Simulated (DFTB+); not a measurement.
# C4H7N (SMILES CC1CC=N1) at DFTB2

What is the vertical ionisation energy of C4H7N at DFTB2? 

Program for the calculation: DFTB+ 25.1.

12 further runs of the same task are left out: 12 set aside as unsound or not needed.

## 1. The molecule

C4H7N: 12 atoms, total charge 0, spin state singlet. As SMILES, `CC1CC=N1`. The shape is that of a GFN2-xTB optimisation.

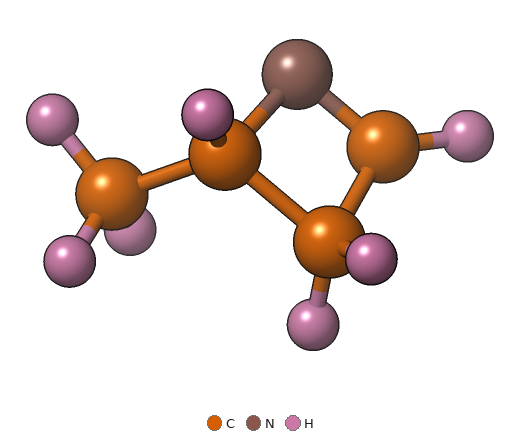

The structure, seen from a chosen angle (carbon orange, nitrogen brown, hydrogen pink).

## 2. Energy and forces at DFTB2

geo.gen reads:

```
12 C
C N H
   1  1     -1.414940      0.600800     -0.237510
   2  1     -0.215270      0.119370      0.550390
   3  1      0.666330     -0.979260     -0.105570
   4  1      1.676580      0.116490     -0.049020
   5  2      0.956250      1.025560      0.485410
   6  3     -1.824760      1.495120      0.224660
   7  3     -2.181440     -0.171270     -0.260530
   8  3     -1.121880      0.842930     -1.256920
   9  3     -0.486300     -0.088780      1.587750
  10  3      0.358040     -1.289180     -1.102430
  11  3      0.875730     -1.857030      0.503970
  12  3      2.711660      0.185270     -0.340200
```

dftb_in.hsd reads:

```
Geometry = GenFormat {
  <<< "geo.gen"
}
Hamiltonian = DFTB {
  SCC = Yes
  SlaterKosterFiles = Type2FileNames {
    Prefix = "slakos/"
    Separator = ""
    Suffix = ".spl"
    LowerCaseTypeName = Yes
  }
  MaxAngularMomentum = {
    C = "p"
    N = "p"
    H = "s"
  }
  Charge = 0
  SCCTolerance = 1e-08
  MaxSCCIterations = 300
  Filling = Fermi {
    Temperature [K] = 300
  }
  SpinPolarisation = Colinear {
    UnpairedElectrons = 0
  }
  SpinConstants = {
    ShellResolvedSpin = No
    C = -0.023
    N = -0.026
    H = -0.072
  }
}
Analysis = {
  PrintForces = Yes
}
Options = {
  WriteResultsTag = Yes
}
InputVersion = 25.1
```

Run with:

```console
$ dftb+ > output.log
```

Log:

```text
|  DFTB+ development version (commit: a23bfb2)

Reading input file 'dftb_in.hsd'
Parser version: 14

--------------------------------------------------------------------------------
Reading SK-files:
./slakos/cc.spl
./slakos/cn.spl
./slakos/ch.spl
./slakos/nn.spl
./slakos/nh.spl
./slakos/hh.spl
Done.

Processed input in HSD format written to 'dftb_pin.hsd'

Starting initialization...
--------------------------------------------------------------------------------
OpenMP threads:              1
Chosen random seed:          373778479
Current stacksize:           unlimited
Mode:                        Static calculation
Self consistent charges:     Yes
SCC-tolerance:                 0.100000E-07
Max. scc iterations:                    300
Shell resolved Hubbard:      No
Spin polarisation:           Yes
Nr. of up electrons:            14.000000
Nr. of down electrons:          14.000000
Periodic boundaries:         No
Electronic solver:           Relatively robust
Mixer:                       Broyden mixer
Mixing parameter:                  0.200000
Nr. of chrg. vec. in memory:            300
Max. SCC-cycles:                        300
Electronic temperature:              0.950045E-03 H      0.258520E-01 eV
Initial charges:             Set automatically (system chrg:   0.000E+00)
Included shells:             C:  s, p
                             N:  s, p
                             H:  s
Spin coupling constants:     C   1(s)-1(s):  -0.230000E-01
                             C   1(s)-2(p):  -0.230000E-01
                             C   2(p)-1(s):  -0.230000E-01
                             C   2(p)-2(p):  -0.230000E-01
                             N   1(s)-1(s):  -0.260000E-01
                             N   1(s)-2(p):  -0.260000E-01
                             N   2(p)-1(s):  -0.260000E-01
                             N   2(p)-2(p):  -0.260000E-01
                             H   1(s)-1(s):  -0.720000E-01
Extra options:
                             Mulliken analysis
                             Force calculation
Force type                   original

--------------------------------------------------------------------------------

***  Geometry step: 0

 iSCC Total electronic   Diff electronic      SCC error
    1   -0.12139506E+02    0.00000000E+00    0.49316958E+00
    2   -0.12120807E+02   -0.12139506E+02    0.33698528E+00
    3   -0.12149773E+02    0.18698942E-01    0.17264015E+00
    4   -0.12159697E+02   -0.28965959E-01    0.15114104E-01
    5   -0.12159769E+02   -0.99233168E-02    0.22874984E-02
    6   -0.12159772E+02   -0.72670169E-04    0.13205916E-02
    7   -0.12159772E+02   -0.23612505E-05    0.14172813E-03
    8   -0.12159772E+02   -0.36698353E-06    0.29465585E-04
    9   -0.12159772E+02   -0.47009081E-08    0.71107923E-05
   10   -0.12159772E+02   -0.28505731E-09    0.10795980E-05
   11   -0.12159772E+02   -0.12638779E-10    0.15733344E-06
   12   -0.12159772E+02   -0.23447910E-12    0.76283586E-07
   13   -0.12159772E+02   -0.17763568E-14    0.51544992E-08

Total Energy:                      -11.8045972722 H         -321.2194 eV
Extrapolated to 0K:                -11.8045972722 H         -321.2194 eV
Total Mermin free energy:          -11.8045972722 H         -321.2194 eV
Force related energy:              -11.8045972722 H         -321.2194 eV

--------------------------------------------------------------------------------
--------------------------------------------------------------------------------
SCC                                    +       0.02 ( 85.6%)       0.03 ( 90.9%)
--------------------------------------------------------------------------------
Missing                                +       0.00 ( 14.4%)       0.00 (  9.1%)
Total                                  =       0.02 (100.0%)       0.03 (100.0%)
--------------------------------------------------------------------------------
```

detailed.out:

```text
Fermi distribution function

Calculation with static geometry

********************************************************************************
 iSCC Total electronic   Diff electronic      SCC error
   13   -0.12159772E+02   -0.17763568E-14    0.51544992E-08
********************************************************************************

 Total charge:    -0.00000000

 Atomic gross charges (e)
 Atom           Charge
    1      -0.19573548
    2       0.09402491
    3      -0.15939873
    4       0.06324983
    5      -0.25340401
    6       0.06827117
    7       0.05772291
    8       0.06801941
    9       0.04757201
   10       0.07108996
   11       0.06832490
   12       0.07026312

Nr. of electrons (up):     14.00000000
Atom populations (up)
 Atom       Population
    1       2.09786774
    2       1.95298755
    3       2.07969937
    4       1.96837509
    5       2.62670201
    6       0.46586441
    7       0.47113854
    8       0.46599030
    9       0.47621400
   10       0.46445502
   11       0.46583755
   12       0.46486844

l-shell populations (up)
 Atom Sh.   l       Population
    1   1   0       0.62712304
    1   2   1       1.47074470
    2   1   0       0.59450488
    2   2   1       1.35848266
    3   1   0       0.62047550
    3   2   1       1.45922387
    4   1   0       0.60358738
    4   2   1       1.36478770
    5   1   0       0.78033776
    5   2   1       1.84636424
    6   1   0       0.46586441
    7   1   0       0.47113854
    8   1   0       0.46599030
    9   1   0       0.47621400
   10   1   0       0.46445502
   11   1   0       0.46583755
   12   1   0       0.46486844

Orbital populations (up)
 Atom Sh.   l   m       Population  Label
    1   1   0   0       0.62712304  s
    1   2   1  -1       0.49113968  p_y
    1   2   1   0       0.49287086  p_z
    1   2   1   1       0.48673417  p_x
    2   1   0   0       0.59450488  s
    2   2   1  -1       0.46516964  p_y
    2   2   1   0       0.46878616  p_z
    2   2   1   1       0.42452685  p_x
    3   1   0   0       0.62047550  s
    3   2   1  -1       0.46041967  p_y
    3   2   1   0       0.48389150  p_z
    3   2   1   1       0.51491269  p_x
    4   1   0   0       0.60358738  s
    4   2   1  -1       0.46328147  p_y
    4   2   1   0       0.46111471  p_z
    4   2   1   1       0.44039153  p_x
    5   1   0   0       0.78033776  s
    5   2   1  -1       0.74153585  p_y
    5   2   1   0       0.56781974  p_z
    5   2   1   1       0.53700866  p_x
    6   1   0   0       0.46586441  s
    7   1   0   0       0.47113854  s
    8   1   0   0       0.46599030  s
    9   1   0   0       0.47621400  s
   10   1   0   0       0.46445502  s
   11   1   0   0       0.46583755  s
   12   1   0   0       0.46486844  s

Nr. of electrons (down):     14.00000000
Atom populations (down)
 Atom       Population
    1       2.09786774
    2       1.95298755
    3       2.07969937
    4       1.96837509
    5       2.62670201
    6       0.46586441
    7       0.47113854
    8       0.46599030
    9       0.47621400
   10       0.46445502
   11       0.46583755
   12       0.46486844

l-shell populations (down)
 Atom Sh.   l       Population
    1   1   0       0.62712304
    1   2   1       1.47074470
    2   1   0       0.59450488
    2   2   1       1.35848266
    3   1   0       0.62047550
    3   2   1       1.45922387
    4   1   0       0.60358738
    4   2   1       1.36478770
    5   1   0       0.78033776
    5   2   1       1.84636424
    6   1   0       0.46586441
    7   1   0       0.47113854
    8   1   0       0.46599030
    9   1   0       0.47621400
   10   1   0       0.46445502
   11   1   0       0.46583755
   12   1   0       0.46486844

Orbital populations (down)
 Atom Sh.   l   m       Population  Label
    1   1   0   0       0.62712304  s
    1   2   1  -1       0.49113968  p_y
    1   2   1   0       0.49287086  p_z
    1   2   1   1       0.48673417  p_x
    2   1   0   0       0.59450488  s
    2   2   1  -1       0.46516964  p_y
    2   2   1   0       0.46878616  p_z
    2   2   1   1       0.42452685  p_x
    3   1   0   0       0.62047550  s
    3   2   1  -1       0.46041967  p_y
    3   2   1   0       0.48389150  p_z
    3   2   1   1       0.51491269  p_x
    4   1   0   0       0.60358738  s
    4   2   1  -1       0.46328147  p_y
    4   2   1   0       0.46111471  p_z
    4   2   1   1       0.44039153  p_x
    5   1   0   0       0.78033776  s
    5   2   1  -1       0.74153585  p_y
    5   2   1   0       0.56781974  p_z
    5   2   1   1       0.53700866  p_x
    6   1   0   0       0.46586441  s
    7   1   0   0       0.47113854  s
    8   1   0   0       0.46599030  s
    9   1   0   0       0.47621400  s
   10   1   0   0       0.46445502  s
   11   1   0   0       0.46583755  s
   12   1   0   0       0.46486844  s

Spin  up
Fermi level:                        -0.1291889268 H           -3.5154 eV
Band energy:                        -5.7817830408 H         -157.3303 eV
TS:                                  0.0000000000 H            0.0000 eV
Band free energy (E-TS):            -5.7817830408 H         -157.3303 eV
Extrapolated E(0K):                 -5.7817830408 H         -157.3303 eV
Input / Output electrons (up):     14.0000000000     14.0000000000

Spin  down
Fermi level:                        -0.1291889268 H           -3.5154 eV
Band energy:                        -5.7817830408 H         -157.3303 eV
TS:                                  0.0000000000 H            0.0000 eV
Band free energy (E-TS):            -5.7817830408 H         -157.3303 eV
Extrapolated E(0K):                 -5.7817830408 H         -157.3303 eV
Input / Output electrons (down):     14.0000000000     14.0000000000

Energy H0:                         -12.1688756421 H         -331.1320 eV
Energy SCC:                          0.0091036503 H            0.2477 eV
Energy SPIN:                         0.0000000000 H            0.0000 eV
Total Electronic energy:           -12.1597719918 H         -330.8842 eV
Repulsive energy:                    0.3551747195 H            9.6648 eV
Total energy:                      -11.8045972722 H         -321.2194 eV
Extrapolated to 0:                 -11.8045972722 H         -321.2194 eV
Total Mermin free energy:          -11.8045972722 H         -321.2194 eV
Force related energy:              -11.8045972722 H         -321.2194 eV

Non-constrained calculation

SCC converged

Total Forces
    1      0.012426894940     -0.003935734744      0.006072590716
    2     -0.034546097965      0.000863937516     -0.002920148932
    3     -0.006271482089     -0.001518414221      0.000794811236
    4      0.034008301305     -0.015782080753     -0.015721730628
    5     -0.009842526292      0.030183802155      0.011586927856
    6     -0.003770092398      0.005032074182      0.002019229320
    7     -0.005075200034     -0.003244502888     -0.000958094572
    8     -0.000312963532      0.001184776073     -0.005879735417
    9     -0.003985693729     -0.004010602321      0.013345014142
   10     -0.002423720741     -0.003180615120     -0.008516240705
   11      0.001332982810     -0.007492756664      0.005106359846
   12      0.018459597726      0.001900116786     -0.004928982864

Maximal derivative component:        0.345461E-01 au

Dipole moment:   -0.11319016   -0.49700988   -0.16732180 au
Dipole moment:   -0.28770072   -1.26327321   -0.42528963 Debye
```

Wall time 0.1 s (1 thread of Intel Xeon Platinum 8259CL at 2.50GHz (Skylake/Cascade Lake), shared host).

(Continued in part 2 of 2.)
